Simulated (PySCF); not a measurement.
# C₅H₂₀OSi₄: NMR shielding calculation

- system: C₅H₂₀OSi₄
- method: GIAO PBE0/6-31G* NMR shielding, non-relativistic, gas phase (PySCF 2.14.0)

The geometry comes from this level: GFN2-xTB. Figures and captions count atoms from 1; the log counts them from 0 in places.

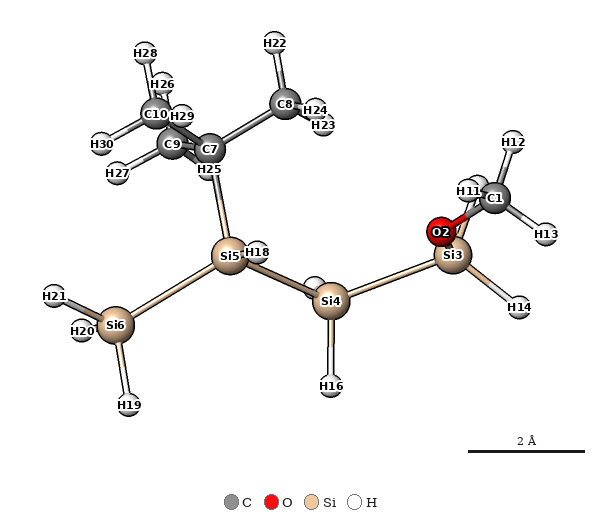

The structure as given in the input (ball-and-stick view, seen at a tilt; atoms are numbered from 1 in the order of the input). Bond lengths as drawn: C–C 1.53 Å, C–H 1.09 Å, C–O 1.39 Å, C–Si 1.94 Å, H–Si 1.46 to 1.49 Å, O–Si 1.63 Å and Si–Si 2.30 to 2.34 Å.

**Input**
```
{"job": {"xc": "PBE0", "basis": "6-31G*", "kind": "nmr", "pop": false}, "charge": 0, "multiplicity": 1}
C      3.567499     1.491775    -1.473241
O      2.836349     0.517379    -0.803071
Si     2.830606    -1.086739    -1.084139
Si     1.282118    -1.676819     0.505808
Si    -0.278852    -0.078317     1.193026
Si    -1.450939    -0.499535     3.161098
C     -1.523596     0.263279    -0.253226
C     -0.756273     0.506159    -1.551341
C     -2.448566    -0.937430    -0.440920
C     -2.367750     1.497883     0.056979
H      3.336382     2.460581    -1.028533
H      3.305338     1.511249    -2.533978
H      4.640166     1.303101    -1.385442
H      4.204330    -1.612660    -0.984039
H      2.480838    -1.337458    -2.495641
H      1.960061    -2.183499     1.713354
H      0.600646    -2.889717     0.009107
H      0.423652     1.219767     1.357733
H     -0.530355    -0.650895     4.290477
H     -2.229898    -1.740823     3.101889
H     -2.407347     0.536736     3.570169
H     -1.440059     0.772103    -2.358883
H     -0.209704    -0.386432    -1.853668
H     -0.041840     1.318297    -1.432567
H     -1.877365    -1.839974    -0.653664
H     -3.134220    -0.769605    -1.272392
H     -3.043506    -1.112582     0.454219
H     -3.068273     1.699719    -0.754368
H     -1.735386     2.374612     0.181673
H     -2.942076     1.358406     0.971133
```

The first line tells a small driver script what to run in PySCF; the rest is the geometry in Å.

Run on 1 CPU thread, shared host.

Command:
```bash
OMP_NUM_THREADS=1 python <driver script> task.json out
```

**The program's output**
```
coarse grid: 25416 points
cycle   1  E = -1434.8760946634  dE =  5.640e-01  |g| = 7.410e-01  |ddm| = 4.563e+00
cycle   2  E = -1434.7206389351  dE =  1.555e-01  |g| = 1.143e+00  |ddm| = 2.014e+00
cycle   3  E = -1434.9957469246  dE = -2.751e-01  |g| = 1.098e-01  |ddm| = 1.384e+00
cycle   4  E = -1434.9979279356  dE = -2.181e-03  |g| = 4.424e-02  |ddm| = 1.352e-01
cycle   5  E = -1434.9984019886  dE = -4.741e-04  |g| = 9.163e-03  |ddm| = 5.091e-02
cycle   6  E = -1434.9984215019  dE = -1.951e-05  |g| = 3.460e-03  |ddm| = 1.393e-02
cycle   7  E = -1434.9984244778  dE = -2.976e-06  |g| = 3.123e-04  |ddm| = 3.491e-03
final grid: 222392 points
cycle   8  E = -1434.8815350923  dE = -3.906e-05  |g| = 1.093e-02  |ddm| = 3.649e-02
cycle   9  E = -1434.8815172485  dE =  1.784e-05  |g| = 1.415e-02  |ddm| = 2.279e-02
cycle  10  E = -1434.8815641132  dE = -4.686e-05  |g| = 1.389e-03  |ddm| = 1.386e-02
cycle  11  E = -1434.8815645572  dE = -4.440e-07  |g| = 1.949e-04  |ddm| = 1.558e-03
cycle  12  E = -1434.8815645643  dE = -7.103e-09  |g| = 8.056e-05  |ddm| = 2.914e-04
cycle  13  E = -1434.8815645657  dE = -1.446e-09  |g| = 2.887e-05  |ddm| = 1.134e-04
cycle  14  E = -1434.8815645659  dE = -1.924e-10  |g| = 4.516e-06  |ddm| = 3.367e-05
```

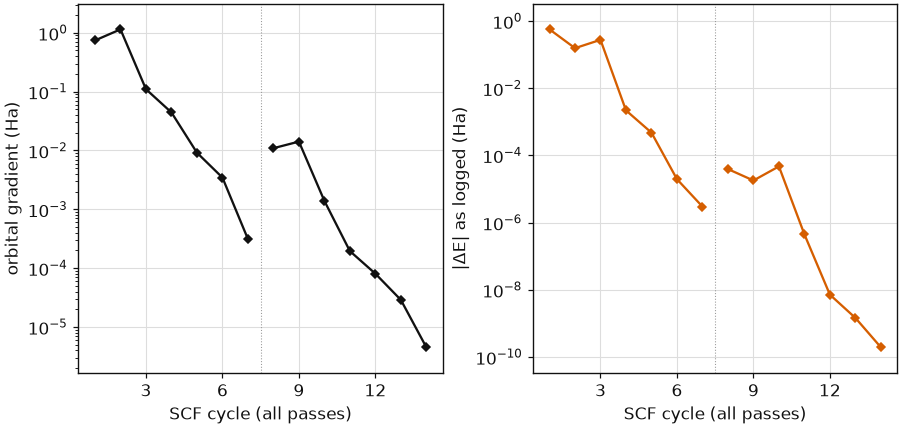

Convergence of the self-consistent field: orbital gradient and size of the energy change against the SCF cycle. The dotted line marks the change from a coarse to the final integration grid. The first 7 cycles use a coarse grid, the final grid takes over at cycle 8, and the field converges after 14 cycles in all.

```
converged SCF energy = -1434.8815645659

GIAO shielding tensors (ppm)
atom      isotropic    diamagn.    paramagn.     s11        s22        s33       span
  0 C      142.870     239.665     -96.795    116.108    118.504    193.997     77.889
  1 O      345.013     403.706     -58.693    302.471    354.019    378.549     76.078
  2 Si     407.019     883.227    -476.208    343.125    379.142    498.790    155.665
  3 Si     513.609     884.543    -370.934    486.109    521.567    533.150     47.040
  4 Si     438.509     883.964    -445.455    390.490    412.814    512.224    121.734
  5 Si     499.805     882.765    -382.960    487.264    498.976    513.175     25.911
  6 C      174.967     240.050     -65.083    173.203    174.950    176.747      3.545
  7 C      164.872     253.430     -88.557    147.934    156.200    190.482     42.548
  8 C      167.305     251.178     -83.873    153.886    156.405    191.623     37.736
  9 C      165.807     250.101     -84.295    150.093    154.502    192.825     42.731
 10 H       28.515      28.864      -0.349     23.771     26.889     34.884     11.113
 11 H       28.867      28.128       0.739     24.894     26.479     35.230     10.336
 12 H       28.825      26.603       2.223     24.494     26.224     35.759     11.265
 13 H       26.691      29.099      -2.409     23.217     24.736     32.118      8.901
 14 H       26.795      31.043      -4.249     24.331     24.914     31.140      6.810
 15 H       28.959      31.095      -2.136     24.474     27.067     35.336     10.862
 16 H       29.044      32.159      -3.115     25.283     27.477     34.371      9.088
 17 H       27.996      33.602      -5.606     25.397     26.623     31.969      6.572
 18 H       28.877      29.887      -1.009     25.018     26.651     34.963      9.945
 19 H       28.744      30.522      -1.778     25.195     27.148     33.888      8.693
 20 H       28.643      30.261      -1.618     24.667     27.198     34.063      9.396
 21 H       31.318      34.310      -2.992     27.043     29.498     37.415     10.372
 22 H       31.157      35.924      -4.767     26.505     30.693     36.271      9.766
 23 H       30.799      35.061      -4.263     26.560     29.381     36.455      9.896
 24 H       30.983      33.068      -2.085     26.335     30.749     35.864      9.529
 25 H       31.419      32.667      -1.249     27.860     28.684     37.712      9.852
 26 H       31.181      33.016      -1.834     26.365     30.471     36.708     10.343
 27 H       31.393      32.302      -0.908     27.615     28.705     37.860     10.245
 28 H       31.023      32.173      -1.150     27.139     29.035     36.895      9.757
 29 H       31.021      32.638      -1.618     25.826     30.572     36.664     10.838
```

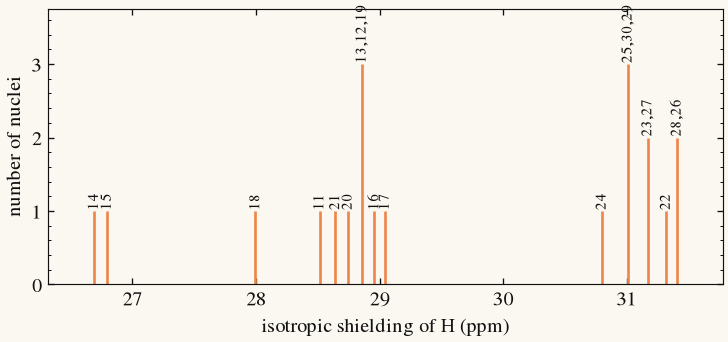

Isotropic shieldings of the hydrogen nuclei in this fixed geometry, labelled by atom number; shielding grows to the right, so chemical shift grows to the left. The least shielded is H14 (26.7 ppm), the most shielded H26 (31.4 ppm).

**Key numbers**

- outcome: converged
- total energy: −1434.881565 hartree
- HOMO: −7.50 eV
- LUMO: −0.79 eV
- dipole moment: 1.82 D
- isotropic shielding, C: 142.9 to 175.0 ppm
- isotropic shielding, O: 345.0 ppm
- isotropic shielding, Si: 407.0 to 513.6 ppm
- isotropic shielding, H: 26.7 to 31.4 ppm
- wall time: 77 s
- peak memory: 1.1 GiB

Hardware: one thread of Intel Xeon Platinum 8259CL. The machine was shared with other jobs.
